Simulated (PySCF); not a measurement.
```xyz
14

C    -0.5510   -1.1681    0.2751
C    -1.3647    0.0632   -0.1287
N    -0.4931    1.2106    0.0458
Si    1.1949    0.8342   -0.1033
C     0.8768   -1.0224   -0.2745
H    -1.0393   -2.0936   -0.0704
H    -0.5116   -1.2150    1.3764
H    -1.7179   -0.0494   -1.1761
H    -2.2684    0.1472    0.5004
H    -0.9199    2.1238   -0.0286
H     2.0094    1.2323    1.0913
H     1.8805    1.4305   -1.2984
H     0.9168   -1.2893   -1.3444
H     1.5973   -1.6675    0.2494
```

Geometry: PBE0-D3(BJ)/def2-SVP.

Method: PBE0/def2-SVPD, SCF density, gas phase in PySCF.

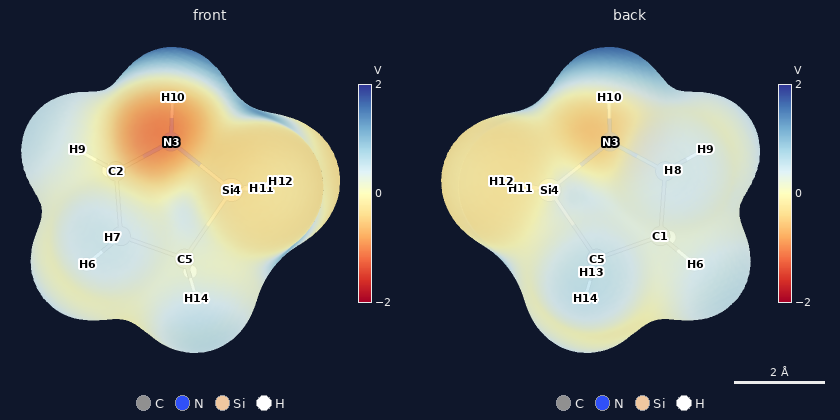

C3H9NSi (SMILES C1CN[SiH2]C1). The molecular electrostatic potential painted on the density surface at 0.002 e/bohr³, seen from the front and from behind; red is negative and blue positive.

Which sites attract a positive test charge, and which a negative one?

A positive charge is drawn to the negative regions and a negative charge to the positive ones. The most negative region (about −1.0 V) lies over N3, the most positive (about +1.6 V) over H10. N3 is a likely acceptor of a hydrogen bond.

Cost: the TDDFT PBE0/def2-SVPD run behind this (14 atoms in its input) took 62 s (wall time) on one thread (processor not recorded).
